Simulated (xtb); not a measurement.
**Frequency calculation, with input and output: C2H2AlF**

System: C2H2AlF, SMILES C#[C][AlH][F].
Method: GFN2-xTB (xtb 6.7.1 later snapshot).

The geometry was optimised with GFN2-xTB.

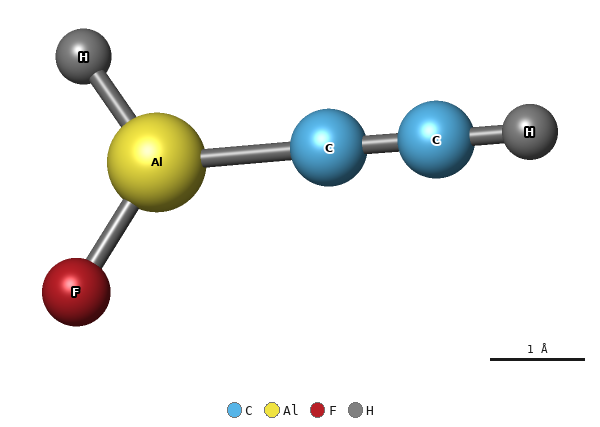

The input geometry (ball-and-stick view, seen at a tilt). Sticks mark near contacts.

**Input (coord)**
```
$coord
      3.212080877594     -0.532751589054     -1.509513228351  c
      1.174105738491     -0.170642269054     -0.533412993198  c
     -2.099523518982      0.373050834262      1.009397209469  al
     -4.499494594518     -1.560346861103      0.587100112399  f
      4.992769804829     -0.836732933462     -2.354201908798  h
     -2.700380837568      2.606310271084      2.713344358783  h
$end
```

**File detailed.inp**
```
$hess
   sccacc=30
$end
```

Command:
```bash
xtb coord --hess --gfn2 --input detailed.inp | tee xtb.out
```

**Output**
```
* xtb version 6.7.1
   ID    Z sym.   atoms
    1    6 c      1, 2
    2   13 al     3
    3    9 f      4
    4    1 h      5, 6

           -------------------------------------------------
          |                Calculation Setup                |
           -------------------------------------------------

          program call               : xtb coord --hess --gfn2 --input detailed.inp
          coordinate file            : coord
          omp threads                :                     1

           -------------------------------------------------
          |                 G F N 2 - x T B                 |
           -------------------------------------------------

      * Hamiltonian:
        H0-scaling (s, p, d)           1.850000    2.230000    2.230000
        zeta-weighting                 0.500000
      * Dispersion:
        s8                             2.700000
        a1                             0.520000
        a2                             5.000000
        s9                             5.000000
      * Repulsion:
        kExp                           1.500000    1.000000
        rExp                           1.000000
      * Coulomb:
        alpha                          2.000000
        third order                    shell-resolved
        anisotropic                    true
        a3                             3.000000
        a5                             4.000000
        cn-shift                       1.200000
        cn-exp                         4.000000
        max-rad                        5.000000

          ...................................................
          :                      SETUP                      :
          :.................................................:
          :  # basis functions                  24          :
          :  # atomic orbitals                  23          :
          :  # shells                           11          :
          :  # electrons                        20          :
          :  max. iterations                   250          :
          :  Hamiltonian                  GFN2-xTB          :
          :  restarted?                      false          :
          :  GBSA solvation                  false          :
          :  PC potential                    false          :
          :  electronic temp.          300.0000000     K    :
          :  accuracy                    1.0000000          :
          :  -> integral cutoff          0.2500000E+02      :
          :  -> integral neglect         0.1000000E-07      :
          :  -> SCF convergence          0.1000000E-05 Eh   :
          :  -> wf. convergence          0.1000000E-03 e    :
          :  Broyden damping             0.4000000          :
          :  net charge                          0          :
          :  unpaired electrons                  0          :
          ...................................................

 iter      E             dE          RMSdq      gap      omega  full diag
   1    -11.2172108 -0.112172E+02  0.246E+01    4.82       0.0  T
   2    -11.2422951 -0.250843E-01  0.130E+01    5.02       1.0  T
   3    -11.0256774  0.216618E+00  0.781E+00    4.49       1.0  T
   4    -11.2613368 -0.235659E+00  0.163E+00    4.71       1.0  T
   5    -11.2701134 -0.877658E-02  0.833E-01    4.96       1.0  T
   6    -11.2718113 -0.169788E-02  0.470E-01    4.94       1.0  T
   7    -11.2718339 -0.226260E-04  0.150E-01    4.91       1.0  T
   8    -11.2718583 -0.243553E-04  0.602E-02    4.94       1.0  T
   9    -11.2718596 -0.134829E-05  0.377E-02    4.94       1.1  T
  10    -11.2718622 -0.263232E-05  0.464E-03    4.93       8.8  T
  11    -11.2718622 -0.108684E-07  0.323E-03    4.93      12.6  T
  12    -11.2718623 -0.151505E-07  0.407E-04    4.93     100.3  T
  13    -11.2718623 -0.107580E-09  0.132E-04    4.93     308.7  T

   *** convergence criteria satisfied after 13 iterations ***

         #    Occupation            Energy/Eh            Energy/eV
      -------------------------------------------------------------
         1        2.0000           -0.8096859             -22.0327
       ...           ...                  ...                  ...
         4        2.0000           -0.5196384             -14.1401
         5        2.0000           -0.5111211             -13.9083
         6        2.0000           -0.5107976             -13.8995
         7        2.0000           -0.4730784             -12.8731
         8        2.0000           -0.4313404             -11.7374
         9        2.0000           -0.4309906             -11.7279
        10        2.0000           -0.4201867             -11.4339 (HOMO)
        11                         -0.2389258              -6.5015 (LUMO)
        12                         -0.2254006              -6.1335
        13                         -0.2192873              -5.9671
        14                         -0.1744484              -4.7470
        15                         -0.1173534              -3.1933
       ...                                ...                  ...
        23                          1.2462210              33.9114
      -------------------------------------------------------------
                  HL-Gap            0.1812610 Eh            4.9324 eV
             Fermi-level           -0.3295563 Eh           -8.9677 eV

 SCC (total)                   0 d,  0 h,  0 min,  0.005 sec
 SCC setup                      ...        0 min,  0.000 sec (  1.865%)
 Dispersion                     ...        0 min,  0.000 sec (  0.758%)
 classical contributions        ...        0 min,  0.000 sec (  0.147%)
 integral evaluation            ...        0 min,  0.001 sec ( 13.133%)
 iterations                     ...        0 min,  0.003 sec ( 59.955%)
 molecular gradient             ...        0 min,  0.001 sec ( 22.386%)
 printout                       ...        0 min,  0.000 sec (  1.467%)

         :::::::::::::::::::::::::::::::::::::::::::::::::::::
         ::                     SUMMARY                     ::
         :::::::::::::::::::::::::::::::::::::::::::::::::::::
         :: total energy             -11.110920301749 Eh    ::
         :: gradient norm              0.000111551563 Eh/a0 ::
         :: HOMO-LUMO gap              4.932362461481 eV    ::
         ::.................................................::
         :: SCC energy               -11.271862430293 Eh    ::
         :: -> isotropic ES            0.038921378372 Eh    ::
         :: -> anisotropic ES          0.002401527593 Eh    ::
         :: -> anisotropic XC          0.001022526963 Eh    ::
         :: -> dispersion             -0.002327263494 Eh    ::
         :: repulsion energy           0.160942128544 Eh    ::
         :: add. restraining           0.000000000000 Eh    ::
         :: total charge               0.000000000000 e     ::
         :::::::::::::::::::::::::::::::::::::::::::::::::::::

           -------------------------------------------------
          |                Numerical Hessian                |
           -------------------------------------------------
step length          :   0.00500
SCC accuracy         :  30.00000
Hessian scale factor :   1.00000
frozen atoms in %    :   0.00000    0
RMS gradient         :   0.00011
estimated CPU  time      0.00 min

writing file <hessian>, containing the non-mass-weighted Hessian matrix in atomic units (Eₕ/Bohr²).

 projected vibrational frequencies (cm⁻¹)
eigval :       -0.00    -0.00    -0.00    -0.00     0.00     0.00
eigval :      103.56   164.12   246.92   495.64   540.84   630.51
eigval :      689.75   690.74   809.15  1910.50  2127.76  3319.90
           -------------------------------------------------
          |                Property Printout                |
           -------------------------------------------------

    * Orbital Energies and Occupations

         #    Occupation            Energy/Eh            Energy/eV
      -------------------------------------------------------------
         1        2.0000           -0.8096855             -22.0327
         2        2.0000           -0.6134277             -16.6922
         3        2.0000           -0.5401804             -14.6991
         4        2.0000           -0.5196382             -14.1401
         5        2.0000           -0.5111207             -13.9083
         6        2.0000           -0.5107972             -13.8995
         7        2.0000           -0.4730777             -12.8731
         8        2.0000           -0.4313404             -11.7374
         9        2.0000           -0.4309906             -11.7278
        10        2.0000           -0.4201865             -11.4339 (HOMO)
        11                         -0.2389245              -6.5015 (LUMO)
        12                         -0.2254003              -6.1335
        13                         -0.2192871              -5.9671
        14                         -0.1744476              -4.7470
        15                         -0.1173527              -3.1933
        16                         -0.0766914              -2.0869
        17                         -0.0269512              -0.7334
        18                          0.0071083               0.1934
        19                          0.1503731               4.0919
        20                          0.4413270              12.0091
        21                          0.7234302              19.6855
       ...                                ...                  ...
        23                          1.2462210              33.9114
      -------------------------------------------------------------
                  HL-Gap            0.1812620 Eh            4.9324 eV
             Fermi-level           -0.3295555 Eh           -8.9677 eV

     #   Z          covCN         q      C6AA      α(0)
     1   6          1.911    -0.051    32.467     9.202
     2   6          1.823    -0.119    34.499     9.490
     3  13          2.403     0.426    98.242    20.664
     4   9          0.672    -0.236    11.630     4.026
     5   1          0.928     0.079     1.986     2.204
     6   1          0.886    -0.100     5.566     3.693

 Mol. C6AA /au·bohr⁶  :        794.257020
 Mol. C8AA /au·bohr⁸  :      33664.729010
 Mol. α(0) /au        :         49.278368

Wiberg/Mayer (AO) data.
largest (>0.10) Wiberg bond orders for each atom

 ---------------------------------------------------------------------------
     #   Z sym  total        # sym  WBO       # sym  WBO       # sym  WBO
 ---------------------------------------------------------------------------
     1   6      3.971 --     2      2.818     5      0.962     3      0.182
     2   6      3.902 --     1      2.818     3      0.997
     3  13      3.393 --     4      1.294     2      0.997     6      0.900
                             1      0.182
     4   9      1.345 --     3      1.294
     5   1      0.994 --     1      0.962
     6   1      0.990 --     3      0.900
 ---------------------------------------------------------------------------

Topologies differ in total number of bonds
Writing topology from bond orders to xtbtopo.mol

molecular dipole:
                 x           y           z       tot (Debye)
 q only:        0.530       0.248      -0.026
   full:        0.671       0.239      -0.083       1.823
molecular quadrupole (traceless):
                xx          xy          yy          xz          yz          zz
 q only:       -1.712      -2.263       0.059      -0.242      -0.335       1.653
  q+dip:        1.384      -3.569      -1.957      -3.256       0.692       0.573
   full:       -2.385      -3.444      -0.785       0.409      -2.676       3.170

           -------------------------------------------------
          |               Frequency Printout                |
           -------------------------------------------------
 projected vibrational frequencies (cm⁻¹)
eigval :       -0.00    -0.00    -0.00    -0.00     0.00     0.00
eigval :      103.56   164.12   246.92   495.64   540.84   630.51
Molecule has the following symmetry elements: (sigma)
It seems to be the Cs point group
eigval :      689.75   690.74   809.15  1910.50  2127.76  3319.90
 reduced masses (amu)
    1:      3.97    2:     11.84    3:     14.76    4:      8.19    5:      9.79    6:      6.06
    7:      6.07    8:      3.94    9:      8.89   10:      1.46   11:      6.56   12:      1.21
   13:      1.22   14:      1.22   15:     10.77   16:      1.05   17:      6.10   18:      1.15
 IR intensities (km·mol⁻¹)
    1:      1.90    2:      3.22    3:      0.81    4:      1.52    5:      1.12    6:      1.25
    7:      0.66    8:      6.38    9:     76.25   10:     76.19   11:    106.74   12:    105.05
   13:     32.51   14:     30.84   15:    319.77   16:    222.57   17:    163.58   18:    169.13
 Raman intensities (Ä⁴*amu⁻¹)
    1:      0.00    2:      0.00    3:      0.00    4:      0.00    5:      0.00    6:      0.00
    7:      0.00    8:      0.00    9:      0.00   10:      0.00   11:      0.00   12:      0.00
   13:      0.00   14:      0.00   15:      0.00   16:      0.00   17:      0.00   18:      0.00
 output can be read by thermo (or use thermo option).
 writing <g98.out> molden fake output.
 recommended (thermochemical) frequency scaling factor: 1.0
           -------------------------------------------------
          |             Thermodynamic Functions             |
           -------------------------------------------------

cs  symmetry found (for desy threshold:  0.10E+00) used in thermo

          ...................................................
          :                      SETUP                      :
          :.................................................:
          :  # frequencies                          12      :
          :  # imaginary freq.                       0      :
          :  linear?                             false      :
          :  only rotor calc.                    false      :
          :  symmetry                               cs      :
          :  rotational number                       1      :
          :  scaling factor                  1.0000000      :
          :  rotor cutoff                   50.0000000 cm⁻¹ :
          :  imag. cutoff                  -20.0000000 cm⁻¹ :
          :.................................................:

    mode    ω/cm⁻¹     T·S(HO)/kcal·mol⁻¹    T·S(FR)/kcal·mol⁻¹   T·S(vib)
   ------------------------------------------------------------------------
       1    103.56    -1.00958 ( 94.85%)    -0.84047 (  5.15%)    -1.00086
       2    164.12    -0.74590 ( 99.15%)    -0.70421 (  0.85%)    -0.74554
       3    246.92    -0.52249 ( 99.83%)    -0.58328 (  0.17%)    -0.52260
   ------------------------------------------------------------------------

   temp. (K)  partition function   enthalpy   heat capacity  entropy
                                   cal/mol     cal/K/mol   cal/K/mol   J/K/mol
 298.15  VIB   9.14                 1703.649     11.286     10.082
         ROT  0.621E+05              888.727      2.981     24.913
         INT  0.568E+06             2592.377     14.267     34.995
         TR   0.187E+26             1481.212      4.968     38.740
         TOT                        4073.5892    19.2347    73.7343   308.5045

       T/K    H(0)-H(T)+PV         H(T)/Eh          T*S/Eh         G(T)/Eh
   ------------------------------------------------------------------------
    298.15    0.649168E-02    0.332132E-01    0.350336E-01   -0.182038E-02
   ------------------------------------------------------------------------

         :::::::::::::::::::::::::::::::::::::::::::::::::::::
         ::                  THERMODYNAMIC                  ::
         :::::::::::::::::::::::::::::::::::::::::::::::::::::
         :: total free energy         -11.112740685169 Eh   ::
         ::.................................................::
         :: total energy              -11.110920301795 Eh   ::
         :: zero point energy           0.026721500904 Eh   ::
         :: G(RRHO) w/o ZPVE           -0.028541884279 Eh   ::
         :: G(RRHO) contrib.           -0.001820383375 Eh   ::
         :::::::::::::::::::::::::::::::::::::::::::::::::::::

           -------------------------------------------------
          | TOTAL ENERGY              -11.110920301795 Eh   |
          | TOTAL ENTHALPY            -11.077707123290 Eh   |
          | TOTAL FREE ENERGY         -11.112740685169 Eh   |
          | GRADIENT NORM               0.000111581501 Eh/α |
          | HOMO-LUMO GAP               4.932390579858 eV   |
           -------------------------------------------------

------------------------------------------------------------------------
------------------------------------------------------------------------
 total:
 *  cpu-time:     0 d,  0 h,  0 min,  0.089 sec
 * ratio c/w:     1.000 speedup
 SCF:
 *  cpu-time:     0 d,  0 h,  0 min,  0.005 sec
 * ratio c/w:     1.000 speedup
 analytical hessian:
 *  cpu-time:     0 d,  0 h,  0 min,  0.074 sec
 * ratio c/w:     1.000 speedup
```

**File vibspectrum**
```
$vibrational spectrum
#  mode     symmetry     wave number   IR intensity    selection rules
#                         cm**(-1)      (km*mol⁻¹)        IR
     1                      -0.00         0.00000          -
     2                      -0.00         0.00000          -
     3                      -0.00         0.00000          -
     4                      -0.00         0.00000          -
     5                       0.00         0.00000          -
     6                       0.00         0.00000          -
     7        a            103.56         0.66266         YES
     8        a            164.12         6.38309         YES
     9        a            246.92        76.25087         YES
    10        a            495.64        76.18649         YES
    11        a            540.84       106.74017         YES
    12        a            630.51       105.05356         YES
    13        a            689.75        32.51416         YES
    14        a            690.74        30.83526         YES
    15        a            809.15       319.77478         YES
    16        a           1910.50       222.57168         YES
    17        a           2127.76       163.58347         YES
    18        a           3319.90       169.13428         YES
$end
```

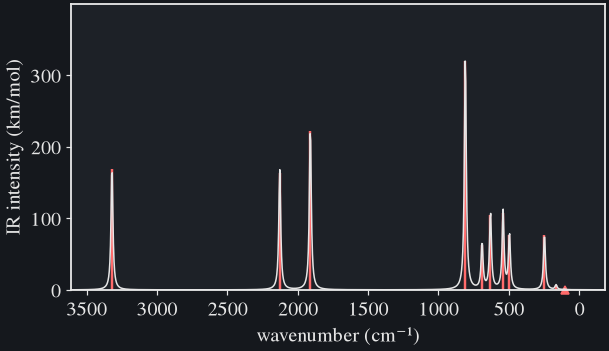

Harmonic infrared spectrum, unscaled: sticks (degenerate modes added up, dark ones marked on the axis) with a Lorentzian envelope of 16 cm⁻¹ full width, scaled to the tallest stick. 12 modes from 104 to 3320 cm⁻¹, none imaginary. The strongest line is at 809 cm⁻¹ (320 km/mol). All modes, in cm⁻¹ (km/mol): 104 (0.7), 164 (6.4), 247 (76), 496 (76), 541 (107), 631 (105), 690 (33), 691 (31), 809 (320), 1910 (223), 2128 (164), 3320 (169).

**Key numbers**

```json
{"quantity": "outcome", "value": "converged"}
{"quantity": "electrons treated", "value": "20"}
{"quantity": "total energy", "value": "−11.110920 hartree"}
{"quantity": "dispersion energy", "value": "−0.002327 hartree"}
{"quantity": "basis functions", "value": "24"}
{"quantity": "HOMO", "value": "−11.43 eV"}
{"quantity": "LUMO", "value": "−6.50 eV"}
{"quantity": "zero-point energy", "value": "0.026722 hartree"}
{"quantity": "dipole moment", "value": "1.82 D"}
{"quantity": "wavenumbers, lowest and highest", "value": "104 and 3320 cm⁻¹"}
{"quantity": "hardware", "value": "1 thread of Arm Neoverse N1, 16 GiB of memory available, shared host"}
{"quantity": "peak memory", "value": "0.073 GiB"}
```

**Remarks**

Settings noted for this run: method = gfn2-xtb; task = frequencies; x = {"hess_scc_accuracy": 30}; geo = {"prev": "A"}. These settings are looser than, or depart from, a standard set-up, so the numbers are not reference values for this system.
